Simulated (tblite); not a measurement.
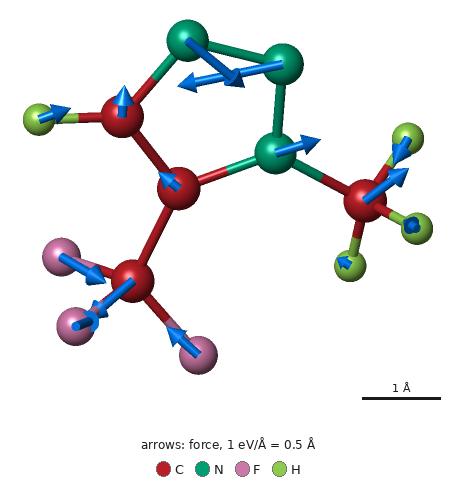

Starting geometry of C$_{4}$H$_{4}$F$_{3}$N$_{3}$ with the computed forces as blue arrows. Style: ball-and-stick. Shown from a free direction.

Computed with GFN2-xTB geometry optimisation, gas phase in tblite 0.8.0. 

### What follows when this structure is relaxed?

It isn't relaxed: the largest force vector, on an N atom, is 2.80 eV/Å. The final displacements have little in common with the starting forces (cosine between the two patterns 0.23). The largest move after the best rigid fit is that of an F atom, 1.21 Å. Largest moves by element: F 1.21 Å, H 0.98 Å, C 0.23 Å, N 0.16 Å. Among the contacts that change: C–F 1.406 → 1.334 Å, N–N 1.337 → 1.278 Å, C–F 1.383 → 1.348 Å, C–H 1.120 → 1.088 Å. Among the angles between lasting bonds that change: C–C–C 123.0° → 132.3°, N–C–C 131.6° → 123.5°, C–C–F 105.0° → 112.1°. Groups turn about C–C by about 50°, C–N by about 50°. The energy falls by 45.8 kJ/mol in 109 geometry steps. The run took 0.65 s on 1 thread of Arm Neoverse V1, with other jobs on the host.
